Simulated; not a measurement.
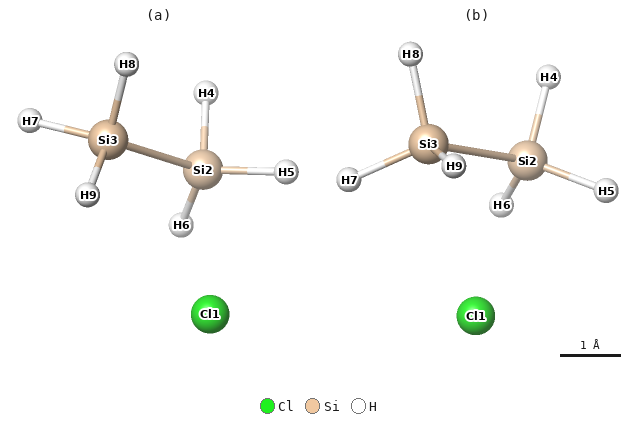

The structure of Si2H6Cl (charge −1) (coarse preliminary run) before (left) and after (right) a relaxation, at one scale.

Style: ball-and-stick. Shown from a free direction.

Theory: RKS PBE-D4/def2-SVPD.

Input file:
```yaml
crystal:
  periodic: [false, false, false]
  atoms:
    - {symbol: Cl, position_ang: [0.049600, -1.027200, -2.461100]}
    - {symbol: Si, position_ang: [0.343800, 0.897200, -0.513300]}
    - {symbol: Si, position_ang: [-0.358100, -0.764400, 0.896700]}
    - {symbol: H, position_ang: [0.556400, 2.059700, 0.447300]}
    - {symbol: H, position_ang: [1.693700, 0.811300, -1.051400]}
    - {symbol: H, position_ang: [-0.649800, 1.509900, -1.386200]}
    - {symbol: H, position_ang: [-1.600800, -0.399700, 1.615800]}
    - {symbol: H, position_ang: [0.585200, -0.964400, 2.023000]}
    - {symbol: H, position_ang: [-0.620000, -2.122300, 0.429100]}
basis:
  gaussian: {orbitals: def2-SVPD}
total_charge: -1
hamiltonian: {xc: pbe, dispersion: d4}
relax: {f_tol: 0.03, max_steps: 250}
```

Run as
```bash
dft run in.yaml --threads 4 --pin off --events-out ev --progress --plain --max-ram 9574MiB
```

Summarise the run.

The atom that moves furthest after the best rigid fit is H7 (1.03 Å). Largest moves by element: H 1.03 Å, Cl 0.88 Å, Si 0.19 Å. Some distances before and after: Cl1–Si3 3.393 → 3.009 Å, Cl1–Si2 2.754 → 3.000 Å, Si3–H8 1.483 → 1.538 Å, Si2–Si3 2.289 → 2.340 Å. Among the angles between lasting bonds that change: H7–Si3–H9 103.5° → 111.8°, Si2–Si3–H9 122.2° → 114.8°, Si3–Si2–H4 102.0° → 107.4°. Among other motions, groups turn about Si2–Si3 by about 55°. After 16 geometry steps the energy has fallen by 0.267 eV. The largest force component goes from 0.83 to 0.012 eV/Å. The forces were under the threshold at step 3 (counted from 0), but the run went on from there. The run took 14 s on 4 threads of Intel Xeon Platinum 8488C (shared host).
